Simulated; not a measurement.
The system is Al wire along [100], 24 atoms a period.

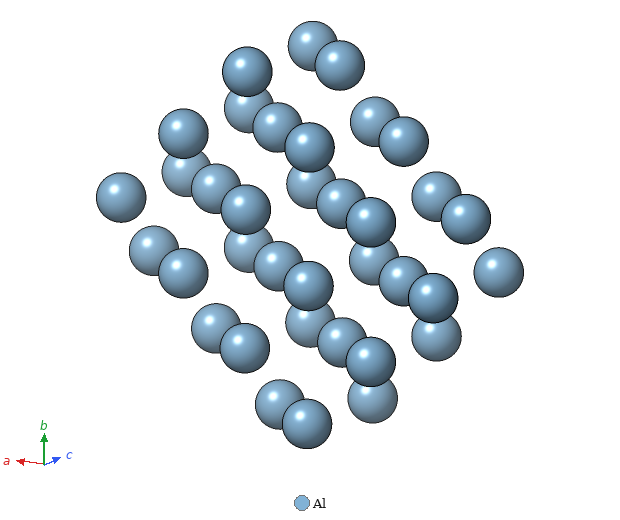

The structure (aluminium light blue). Some periodic images of atoms are drawn too.

The cell holds 24 atoms: 24 Al. Cell: a = 16.900 Å, b = 16.900 Å, c = 3.948 Å, α = 90.0°, β = 90.0°, γ = 90.0°. Vacuum lies along a and b. The structure's axis is c.

```xyz
24
Lattice="16.9000 0.0000 0.0000 0.0000 16.9000 0.0000 0.0000 0.0000 3.9481" Properties=species:S:1:pos:R:3
Al    3.4631    7.4955    0.0000
Al    5.4552    5.4552    0.0000
Al    5.4507    9.4846    0.0000
Al    7.4955    3.4631    0.0000
Al    7.4481    7.4481    0.0000
Al    7.4154   11.4493    0.0000
Al    9.4846    5.4507    0.0000
Al    9.4519    9.4519    0.0000
Al    9.4045   13.4369    0.0000
Al   11.4493    7.4154    0.0000
Al   11.4448   11.4448    0.0000
Al   13.4369    9.4045    0.0000
Al    3.4631    9.4045    1.9741
Al    5.4507    7.4154    1.9741
Al    5.4552   11.4448    1.9741
Al    7.4154    5.4507    1.9741
Al    7.4481    9.4519    1.9741
Al    7.4955   13.4369    1.9741
Al    9.4045    3.4631    1.9741
Al    9.4519    7.4481    1.9741
Al    9.4846   11.4493    1.9741
Al   11.4448    5.4552    1.9741
Al   11.4493    9.4846    1.9741
Al   13.4369    7.4955    1.9741
```

Method: DFT PBE, plane waves, PAW; bands of a perfect wire; PAW set soft_1. Settings: cutoff 420 eV, 1×1×21 k-mesh, Fermi-Dirac occupations, smearing width 0.05 eV, PAW set soft 1.

Q: Give the electronic bands at this level of theory.

An even count of 72 valence electrons could fill 36 bands, but bands overlap in energy here, so the system is a metal. Of the bands kept, 9 cross the Fermi level on this path.

Electronic bands along the path, in eV, zero at the Fermi level:

```tsv
point	band 34	band 35	band 36	band 37	band 38	band 39	band 40	band 41
Γ	0.24	0.31	0.31	0.57	0.57	0.75	0.95	0.95
Z	-0.92	-0.90	-0.90	-0.14	-0.14	0.20	0.20	0.40
```

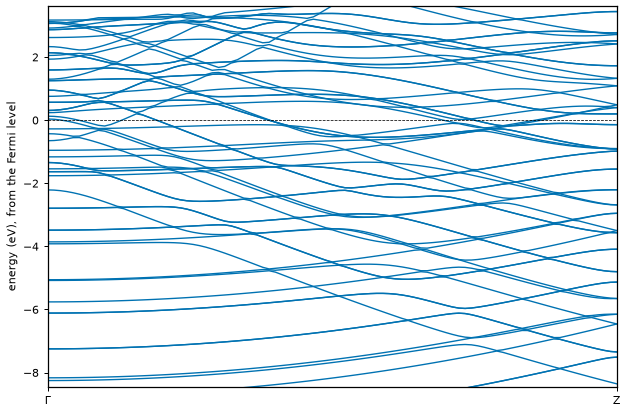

Electronic bands along the path.

The run (SCF, bands and DOS, PBE, Al, 24 atoms, k-mesh 1×1×21, cutoff 420 eV) took 58 s on 4 threads of Intel Xeon Platinum 8488C (Sapphire Rapids), shared host.

[Logs are printed without paths, hosts, clocks, repeated set-up lines and the standing remarks that a program may print on its own settings, such as how far it seeks lower states.]

[Hosts, paths, dates, database ids (printed as entryN), source tags and the programs' standing remarks are cut or masked in the printed files.]
